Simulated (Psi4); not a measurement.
**CdH2 (SMILES [H][Cd][H]): PBE/def2-SVP (core potential, sweep point 2)**

What is the energy change on altering one bond length of CdH2 at PBE/def2-SVP (core potential, sweep point 2)? 

The results are computed with Psi4 1.11.

## 1. The structure to begin with

CdH2 has 3 atoms, charge 0, and is taken as a singlet. SMILES: `[H][Cd][H]`. Geometry: a GFN2-xTB relaxation, a rough one for these elements and not checked as a minimum.

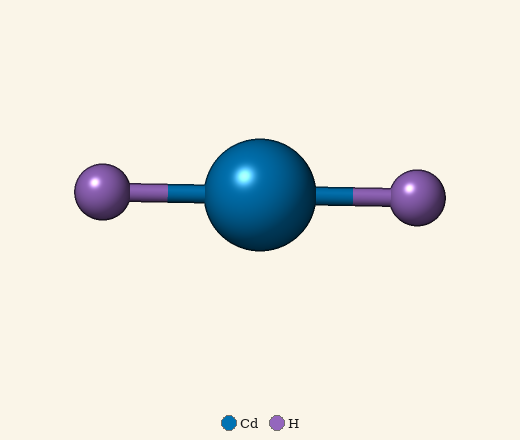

The structure, seen from a chosen angle (cadmium blue, hydrogen purple).

## 2. The energy at PBE/def2-SVP (core potential, sweep point 2)

File calc.in:

```
memory 1.6 GB

molecule molecule1 {
  0 1
  Cd     0.000260     0.000150     0.000510
  H     -0.017450    -0.021530     1.657160
  H      0.017190     0.021380    -1.657670
  symmetry c1
}

set basis def2-SVP
set reference rks
set puream true
set scf_type pk
set dft_radial_points 99
set dft_spherical_points 590

energy("pbe")
```

Launch:

```sh
$ psi4 -i calc.in -o calc.out -n 1
```

calc.out:

```text
Psi4 1.11 release

   => Loading Basis Set <=

    Name: DEF2-SVP
    Role: ORBITAL
    Keyword: BASIS

    !!!  WARNING: ECP capability is in beta. Please check occupations closely.  !!!

         ---------------------------------------------------------
                                   SCF
                              RKS Reference
                        1 Threads,   1525 MiB Core
         ---------------------------------------------------------

  ==> Geometry <==

    Molecular point group: c1
    Full point group: Cs

    Geometry (in Angstrom), charge = 0, multiplicity = 1:

[... 90 lines left out ...]
    Weights Tolerance      =       1.00E-15
[... 50 lines left out ...]
   @RKS iter   1:  -168.85339616177231   -6.29882e-01   4.14697e-03 DIIS/ADIIS
[... 2 lines left out ...]
   @RKS iter   4:  -168.88371305282664   -1.42902e-05   1.34454e-04 DIIS/ADIIS
[... 2 lines left out ...]
  Energy and wave function converged.
[... 34 lines left out ...]
    Nuclear Repulsion Energy =             12.9289981119729092
[... 2 lines left out ...]
    DFT Exchange-Correlation Energy =     -16.0883886024462939
[... 2 lines left out ...]
    Total Energy =                       -168.8837260641429054
[... 1 line left out ...]
Computation Completed

Properties will be evaluated at   0.000000,   0.000000,   0.000000 [a0]

Properties computed using the SCF density matrix

 Multipole Moments:

 ------------------------------------------------------------------------------------
     Multipole            Electronic (a.u.)      Nuclear  (a.u.)        Total (a.u.)
 ------------------------------------------------------------------------------------

 L = 1.  Multiply by 2.5417464519 to convert [e a0] to [Debye]
 Dipole X            :         -0.0017648            0.0013761           -0.0003886
 Dipole Y            :          0.0035506           -0.0023383            0.0012123
 Dipole Z            :          0.0000001            0.0000000            0.0000001
 Magnitude           :                                                    0.0012730

 ------------------------------------------------------------------------------------

	total time  =          3 seconds =       0.05 minutes

    Psi4 run time: 0:00:03.25
```

Wall time 4.8 s (1 thread of Intel Xeon Platinum 8259CL at 2.50GHz (Skylake/Cascade Lake), shared host); peak memory 0.4 GiB.

## 3. The distorted shape, same level

File job.in:

```
memory 1600 mb

molecule {
  0 1
  Cd    -0.003126    -0.004096     0.332163
  H     -0.020836    -0.025776     1.988813
  H      0.017190     0.021380    -1.657670
  symmetry c1
}

set basis def2-SVP
set reference rks
set puream true
set scf_type pk
set dft_radial_points 99
set dft_spherical_points 590

e_tot = energy('pbe')
print_variables()
```

Launch:

```sh
$ psi4 job.in job.out -n 1
```

job.out:

```text
Psi4 1.11 release

   => Loading Basis Set <=

    Name: DEF2-SVP
    Role: ORBITAL
    Keyword: BASIS

    !!!  WARNING: ECP capability is in beta. Please check occupations closely.  !!!

         ---------------------------------------------------------
                                   SCF
                              RKS Reference
                        1 Threads,   1525 MiB Core
         ---------------------------------------------------------

  ==> Geometry <==

    Molecular point group: c1
    Full point group: Cs

    Geometry (in Angstrom), charge = 0, multiplicity = 1:

[... 140 lines left out ...]
   @RKS iter SAD:  -168.16531588012890   -1.68165e+02   0.00000e+00
[... 3 lines left out ...]
   @RKS iter   4:  -168.87051150505170   -5.37448e-04   1.74832e-04 ADIIS/DIIS
[... 3 lines left out ...]
   @RKS iter   8:  -168.87053598233567   -1.41558e-08   2.29077e-07 DIIS
[... 35 lines left out ...]
    Nuclear Repulsion Energy =             11.8508067846243943
[... 3 lines left out ...]
    Empirical Dispersion Energy =           0.0000000000000000
[... 17 lines left out ...]
 Dipole Y            :          0.7921952           -0.5092032            0.2829920
[... 25 lines left out ...]
  "SCF TOTAL ENERGY"            =>    -168.870535982336
[... 5 lines left out ...]
  Array Variable Map:
  ----------------------------------------------------------------------------
  "CURRENT DIPOLE"              =>       0.003943087996 ... 0.000000304724 1 by 3
  "SCF DIPOLE"                  =>       0.003943087996 ... 0.000000304724 1 by 3
  "SCF TOTAL ENERGIES"          =>    -168.165315880129 ... -168.870535982336 1 by 9

    Psi4 run time: 0:00:03.86
```

Run time: 5.4 s. Hardware: 1 thread of Intel Xeon Platinum 8259CL at 2.50GHz (Skylake/Cascade Lake), shared host; peak memory 0.4 GiB.

## 4. Outcome

Level: PBE/def2-SVP (core potential, sweep point 2).

```
                                                          quantity          value
                                         first shape: total energy  -168.88373 Eh
                                        first shape: dipole moment         0.00 D
                                          first shape: HOMO energy       -6.67 eV
                                          first shape: LUMO energy       -1.37 eV
                                        first shape: HOMO–LUMO gap        5.30 eV
                                     distorted shape: total energy  -168.87054 Eh
                                    distorted shape: dipole moment         0.72 D
                                      distorted shape: HOMO energy       -6.39 eV
                                      distorted shape: LUMO energy       -1.43 eV
                                    distorted shape: HOMO–LUMO gap        4.96 eV
energy change with the Cd1–H3 bond stretched from 1.658 to 1.990 Å       0.359 eV
```

**Reading.** With the Cd1–H3 bond stretched from 1.658 to 1.990 Å the energy rises by 0.36 eV (8.3 kcal/mol). The first shape isn't relaxed at this level, so the change isn't measured from a minimum.
